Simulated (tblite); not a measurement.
Geometry relaxation of C$_{6}$H$_{15}$OPSi

- system: C$_{6}$H$_{15}$OPSi, SMILES C[C@@H]1CC[P@H](=O)C[C@@H]1[SiH3]
- method: GFN2-xTB geometry optimisation, gas phase (tblite 0.8.0)

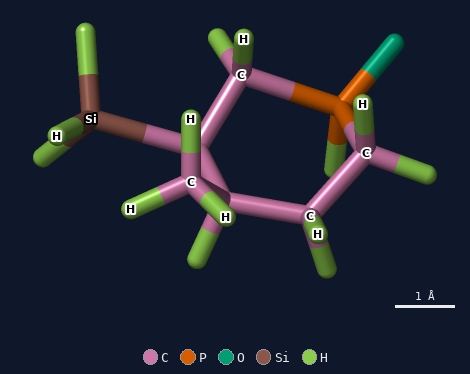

Figure 1. The starting structure (stick view, seen at a tilt). Bond lengths as drawn: C–C 1.47 to 1.53 Å, C–H 1.10 to 1.13 Å, C–P 1.80 to 1.82 Å, C–Si 1.87 Å, H–P 1.41 Å, H–Si 1.45 to 1.48 Å and O–P 1.48 Å.

Input
```
{"job": {"kind": "relax", "xc": "GFN2-xTB", "basis": "xTB"}, "charge": 0, "multiplicity": 1}
C     -1.360700    -1.417900     0.467600
C     -0.457800    -0.698200    -0.531500
C      0.830000    -1.439500    -0.548100
C      1.964900    -0.943600     0.245900
P      2.131700     0.832500    -0.026100
O      3.259300     1.460300     0.707200
C      0.496700     1.404000     0.538300
C     -0.451700     0.773100    -0.411500
Si    -2.133700     1.499000    -0.015100
H     -1.090800    -2.498200     0.421400
H     -1.291600    -1.022800     1.486700
H     -2.394900    -1.372700     0.043900
H     -0.952700    -0.922200    -1.497500
H      1.174600    -1.552300    -1.611800
H      0.613800    -2.477300    -0.210400
H      1.786400    -1.080100     1.356900
H      2.917700    -1.420600    -0.043500
H      2.166800     1.036900    -1.417800
H      0.333900     0.986400     1.573900
H      0.440000     2.500500     0.573900
H     -0.212900     1.191600    -1.421900
H     -3.106200     0.511600     0.427000
H     -2.694700     2.192800    -1.180300
H     -1.979800     2.476400     1.080400
```

The first line tells a small driver script what to run in tblite; the rest is the geometry in Å.

Launch command:
```bash
OMP_NUM_THREADS=1 python <driver script> task.json out
```

Output
```
step      E/eV     max force
  0    -784.67005    2.971
  1    -784.98463    2.030
  2    -785.07186    1.391
  3    -785.14823    0.773
  4    -785.23632    0.408
  5    -785.26350    0.403
  6    -785.28651    0.332
  7    -785.30188    0.282
  8    -785.31719    0.282
  9    -785.33038    0.292
 10    -785.34375    0.278
 11    -785.35523    0.246
 12    -785.36559    0.239
 13    -785.37648    0.278
 14    -785.38799    0.240
 15    -785.39993    0.294
 16    -785.41271    0.282
 17    -785.42490    0.236
 18    -785.43586    0.269
 19    -785.44754    0.281
 20    -785.46131    0.321
 21    -785.47653    0.360
 22    -785.49286    0.342
 23    -785.51005    0.285
 24    -785.52763    0.313
 25    -785.54607    0.298
 26    -785.56301    0.315
 27    -785.57629    0.253
 28    -785.58850    0.285
 29    -785.60145    0.279
 30    -785.61252    0.255
 31    -785.62183    0.233
 32    -785.63042    0.176
 33    -785.63970    0.179
 34    -785.64635    0.191
 35    -785.65666    0.192
 36    -785.66413    0.164
 37    -785.67178    0.181
 38    -785.67940    0.216
 39    -785.68652    0.219
 40    -785.69192    0.175
 41    -785.69589    0.136
 42    -785.69935    0.134
 43    -785.70237    0.147
 44    -785.70489    0.110
 45    -785.70717    0.123
 46    -785.70968    0.119
 47    -785.71237    0.111
 48    -785.71474    0.120
 49    -785.71666    0.089
 50    -785.71870    0.104
 51    -785.72128    0.114
 52    -785.72430    0.118
 53    -785.72721    0.106
 54    -785.72968    0.100
 55    -785.73174    0.089
 56    -785.73348    0.090
 57    -785.73473    0.069
 58    -785.73563    0.052
 59    -785.73643    0.067
 60    -785.73735    0.069
 61    -785.73829    0.071
 62    -785.73907    0.048
 63    -785.73969    0.042
 64    -785.74020    0.045
 65    -785.74071    0.063
 66    -785.74133    0.065
 67    -785.74211    0.064
 68    -785.74308    0.067
 69    -785.74416    0.070
 70    -785.74519    0.071
 71    -785.74605    0.059
 72    -785.74675    0.069
 73    -785.74731    0.080
 74    -785.74785    0.060
 75    -785.74839    0.048
 76    -785.74907    0.051
 77    -785.74954    0.048
 78    -785.75012    0.048
 79    -785.75065    0.049
 80    -785.75121    0.042
 81    -785.75171    0.049
 82    -785.75218    0.041
 83    -785.75262    0.049
 84    -785.75301    0.047
 85    -785.75328    0.031
 86    -785.75345    0.030
 87    -785.75356    0.033
 88    -785.75370    0.034
 89    -785.75391    0.035
 90    -785.75421    0.032
 91    -785.75443    0.032
 92    -785.75469    0.035
 93    -785.75506    0.036
 94    -785.75563    0.056
 95    -785.75637    0.059
 96    -785.75714    0.055
 97    -785.75787    0.062
 98    -785.75866    0.065
 99    -785.75969    0.072
100    -785.76074    0.071
101    -785.76144    0.071
102    -785.76218    0.062
103    -785.76277    0.065
104    -785.76338    0.053
105    -785.76430    0.056
106    -785.76511    0.075
107    -785.76561    0.051
108    -785.76599    0.041
109    -785.76630    0.036
110    -785.76677    0.042
111    -785.76731    0.047
112    -785.76798    0.066
113    -785.76873    0.080
114    -785.76964    0.081
115    -785.77108    0.103
116    -785.77262    0.098
117    -785.77587    0.091
118    -785.77855    0.112
119    -785.78101    0.173
120    -785.78516    0.190
121    -785.78986    0.135
122    -785.79557    0.164
123    -785.79772    0.185
124    -785.80107    0.120
125    -785.80348    0.080
126    -785.80496    0.086
127    -785.80645    0.101
128    -785.80849    0.093
129    -785.80947    0.071
130    -785.81047    0.061
131    -785.81139    0.061
132    -785.81221    0.071
133    -785.81282    0.055
134    -785.81319    0.051
135    -785.81346    0.033
136    -785.81366    0.031
137    -785.81394    0.039
138    -785.81417    0.032
139    -785.81441    0.028
140    -785.81453    0.025
141    -785.81461    0.027
142    -785.81472    0.024
143    -785.81485    0.022
144    -785.81497    0.018
145    -785.81506    0.019
146    -785.81513    0.019
147    -785.81521    0.019
148    -785.81528    0.022
149    -785.81533    0.016
150    -785.81536    0.009
```

Trajectory as extended XYZ (Å, eV, eV/Å), 4 of the 151 frames kept, from step=0 to step=150
```
24
Properties=species:S:1:pos:R:3:forces:R:3 step=0 energy=-784.67005
C    -1.3607   -1.4179    0.4676   -0.9790  -0.7790  -0.3920
C    -0.4578   -0.6982   -0.5315   -1.3860  -1.3140  -0.2900
C     0.8300   -1.4395   -0.5481    0.8680  -2.1640  -1.8420
C     1.9649   -0.9436    0.2459    0.9360   0.3630   1.2640
P     2.1317    0.8325   -0.0261    1.3200   1.3630   1.5410
O     3.2593    1.4603    0.7072   -0.4540  -0.4350  -0.6830
C     0.4967    1.4040    0.5383    0.9350  -0.4780   1.0500
C    -0.4517    0.7731   -0.4115   -0.8660   1.6580  -1.4480
Si   -2.1337    1.4990   -0.0151   -1.2660   0.7990   0.2610
H    -1.0908   -2.4982    0.4214   -0.4040   0.7320   0.5450
H    -1.2916   -1.0228    1.4867   -0.1580  -0.2670  -0.3510
H    -2.3949   -1.3727    0.0439    0.6600  -0.0340   0.9680
H    -0.9527   -0.9222   -1.4975    0.2340   0.1150   0.0600
H     1.1746   -1.5523   -1.6118   -0.1200   0.1980   0.6180
H     0.6138   -2.4773   -0.2104    0.3270   0.3130  -0.4040
H     1.7864   -1.0801    1.3569    0.3850   0.1610  -0.9620
H     2.9177   -1.4206   -0.0435   -0.3190  -0.0030   0.3140
H     2.1668    1.0369   -1.4178   -0.1150  -0.1180   0.2200
H     0.3339    0.9864    1.5739    0.3490   0.5410  -0.7140
H     0.4400    2.5005    0.5739    0.0440  -0.3410  -0.0080
H    -0.2129    1.1916   -1.4219    0.1380  -0.2770   0.3890
H    -3.1062    0.5116    0.4270   -0.1740   0.1410   0.0180
H    -2.6947    2.1928   -1.1803    0.0740  -0.0470   0.0170
H    -1.9798    2.4764    1.0804   -0.0270  -0.1280  -0.1710
24
Properties=species:S:1:pos:R:3:forces:R:3 step=50 energy=-785.71870
C    -1.0346   -1.3816    0.8359   -0.0080   0.0130   0.0060
C    -0.5718   -0.7635   -0.4851    0.0190  -0.0730  -0.0230
C     0.7827   -1.3587   -0.9069    0.0590   0.0100   0.0790
C     1.8732   -1.0840    0.1157    0.0510   0.0290   0.0420
P     2.1162    0.7113    0.2935    0.0520   0.0220   0.0200
O     3.1056    1.1144    1.2966    0.0060   0.0410   0.0410
C     0.4253    1.3517    0.5357    0.0280   0.0170  -0.0030
C    -0.5544    0.7765   -0.4820    0.0280  -0.0730   0.0030
Si   -2.2884    1.5807   -0.2879   -0.0230   0.0110   0.0150
H    -0.8289   -2.4517    0.8355   -0.0560   0.0290  -0.0160
H    -0.5292   -0.9470    1.6945    0.0010   0.0130  -0.0360
H    -2.1042   -1.2441    0.9723    0.0120   0.0220   0.0050
H    -1.2889   -1.0656   -1.2556   -0.0820  -0.0250  -0.0540
H     1.0900   -0.9403   -1.8684   -0.0590   0.0450  -0.0190
H     0.6813   -2.4392   -1.0424   -0.0710  -0.0020   0.0010
H     1.6033   -1.4623    1.1045    0.0220  -0.0190   0.0220
H     2.8275   -1.5474   -0.1483   -0.0100   0.0190  -0.1020
H     2.4272    1.1270   -1.0084   -0.0220  -0.0270   0.0350
H     0.1395    1.1285    1.5668    0.0210  -0.0060   0.0210
H     0.4814    2.4404    0.4532   -0.0100   0.0350   0.0020
H    -0.1818    1.0765   -1.4689    0.0270  -0.0370  -0.0340
H    -3.3060    0.5822    0.0412    0.0130   0.0190  -0.0060
H    -2.6593    2.2226   -1.5516    0.0210  -0.0210   0.0060
H    -2.2175    2.5935    0.7674   -0.0190  -0.0420  -0.0070
24
Properties=species:S:1:pos:R:3:forces:R:3 step=100 energy=-785.76074
C    -1.0268   -1.3344    0.9152    0.0170   0.0310   0.0050
C    -0.5813   -0.7885   -0.4384   -0.0460   0.0190   0.0220
C     0.7607   -1.3919   -0.8796   -0.0640   0.0020   0.0310
C     1.9226   -1.0535    0.0427   -0.0160   0.0330   0.0060
P     2.0989    0.7428    0.3042   -0.0220   0.0320  -0.0100
O     3.0806    1.1223    1.3249   -0.0050   0.0050  -0.0150
C     0.3936    1.3344    0.5678    0.0240   0.0020   0.0180
C    -0.5521    0.7472   -0.4751    0.0460   0.0070   0.0040
Si   -2.2895    1.5565   -0.3709    0.0230   0.0140   0.0000
H    -1.1809   -2.4111    0.8588    0.0220   0.0340   0.0000
H    -0.2827   -1.1353    1.6822   -0.0500  -0.0280   0.0280
H    -1.9633   -0.8679    1.2169    0.0250  -0.0390   0.0110
H    -1.3256   -1.1044   -1.1802    0.0010  -0.0270  -0.0260
H     0.9880   -1.0310   -1.8852    0.0160   0.0080  -0.0190
H     0.6558   -2.4778   -0.9355    0.0090  -0.0540  -0.0210
H     1.8027   -1.4999    1.0325    0.0050  -0.0220   0.0310
H     2.8672   -1.4253   -0.3616    0.0300  -0.0210  -0.0230
H     2.3922    1.2167   -0.9799    0.0100   0.0080   0.0130
H     0.1139    1.0629    1.5891   -0.0190   0.0290  -0.0080
H     0.4089    2.4281    0.5200    0.0190  -0.0280  -0.0060
H    -0.1366    1.0155   -1.4539    0.0120   0.0160  -0.0360
H    -3.3312    0.5280   -0.3709    0.0060   0.0280  -0.0020
H    -2.4523    2.4054   -1.5521   -0.0270   0.0170   0.0050
H    -2.3745    2.3809    0.8366   -0.0150  -0.0640  -0.0070
24
Properties=species:S:1:pos:R:3:forces:R:3 step=150 energy=-785.81536
C    -1.0403   -1.3018    0.9491   -0.0030  -0.0070   0.0040
C    -0.5856   -0.8037   -0.4199    0.0030   0.0000   0.0040
C     0.7595   -1.4240   -0.8265    0.0030   0.0030   0.0040
C     1.9129   -1.0554    0.0960    0.0000  -0.0010  -0.0010
P     2.1181    0.7523    0.2143   -0.0050   0.0000  -0.0020
O     3.1066    1.2071    1.1966    0.0020   0.0020   0.0030
C     0.4215    1.3785    0.4435    0.0000   0.0040   0.0070
C    -0.5631    0.7289   -0.5233    0.0070   0.0010   0.0010
Si   -2.2879    1.5317   -0.3213    0.0020  -0.0060  -0.0040
H    -1.0359   -2.3901    0.9706    0.0000   0.0020   0.0000
H    -0.3916   -0.9454    1.7447   -0.0030  -0.0030  -0.0040
H    -2.0529   -0.9624    1.1561    0.0030   0.0000   0.0000
H    -1.3205   -1.1582   -1.1545   -0.0020   0.0020   0.0000
H     1.0030   -1.0922   -1.8396   -0.0030  -0.0040  -0.0010
H     0.6553   -2.5128   -0.8544    0.0010   0.0050  -0.0010
H     1.7616   -1.4242    1.1140   -0.0060  -0.0060   0.0000
H     2.8540   -1.4821   -0.2630    0.0030   0.0040  -0.0020
H     2.4114    1.1217   -1.1025    0.0030  -0.0010  -0.0080
H     0.1564    1.2029    1.4895    0.0000   0.0020   0.0080
H     0.4526    2.4635    0.3044   -0.0040   0.0020  -0.0030
H    -0.2109    0.9611   -1.5366   -0.0030  -0.0010  -0.0070
H    -3.2701    0.7405   -1.0635    0.0040   0.0040   0.0020
H    -2.2157    2.8896   -0.8614    0.0020  -0.0010   0.0010
H    -2.6501    1.5944    1.0950   -0.0010   0.0000  -0.0030
```

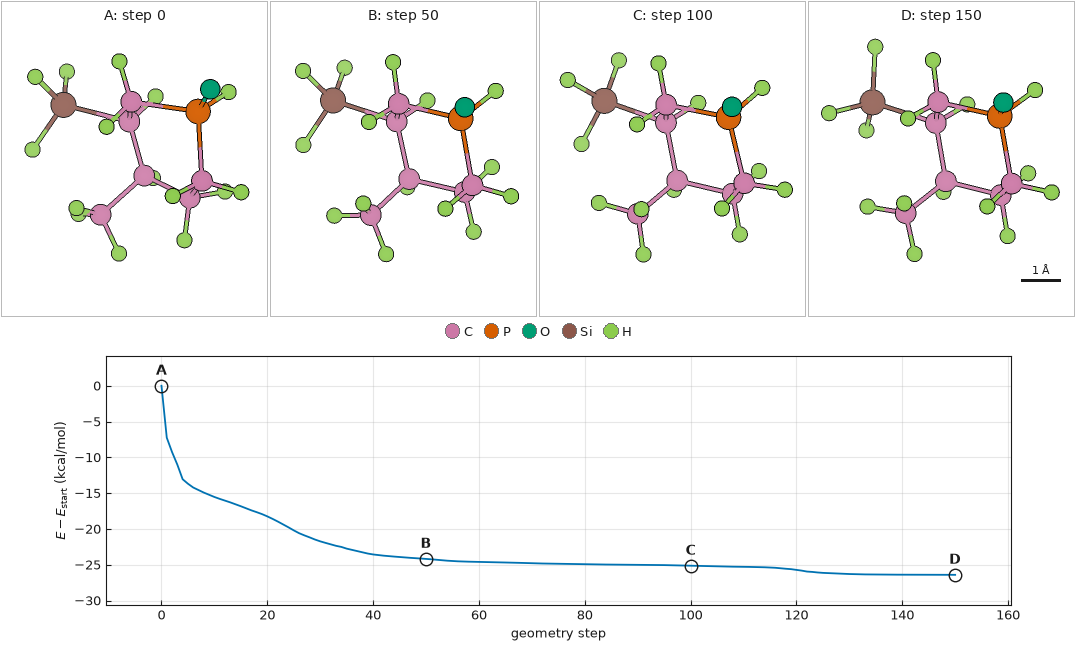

Figure 2. Frames of the relaxation (ball-and-stick view, seen at a tilt) above the curves, on which the letters mark them (steps are counted from 0).

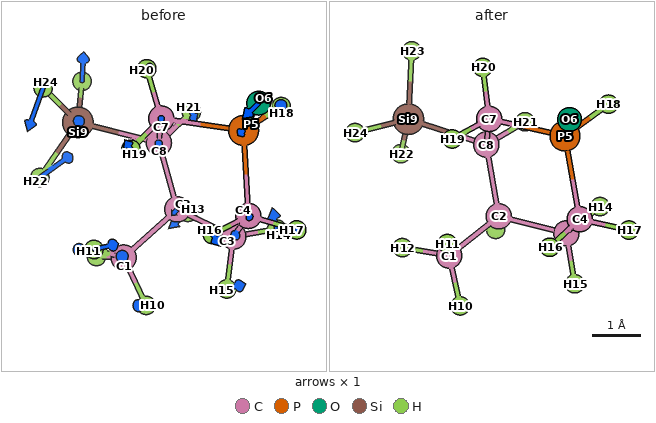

Figure 3. Before (left) and after (right) the relaxation, at one scale (ball-and-stick view, seen at a tilt). The blue arrows give the displacements, at true length. H22 moves most after the best rigid fit: 1.52 Å. By element the largest moves are H 1.52 Å, C 0.60 Å, O 0.56 Å, Si 0.36 Å, P 0.25 Å. Among the contacts that change: C2–C8 1.476 → 1.536 Å, C3–C4 1.471 → 1.522 Å, C2–C3 1.486 → 1.536 Å, C7–C8 1.483 → 1.525 Å. Among the angles that change: P5–C7–C8 104.0° → 112.0°, C3–C2–C8 119.6° → 111.9°, C2–C3–C4 119.6° → 113.9°. The energy falls by 26.4 kcal/mol in 150 geometry steps. Largest force component: 2.2 eV/Å at the start, 0.008 eV/Å at the end. (Atoms are counted from 1 in the order of the input.)

Results in brief

- outcome: converged
- total energy: −785.8154 eV
- hardware: 1 CPU thread, shared host
- wall time: 1.7 s
- peak memory: 0.18 GiB

Hardware: one thread of Intel Xeon Platinum 8488C. The machine was shared with other jobs.
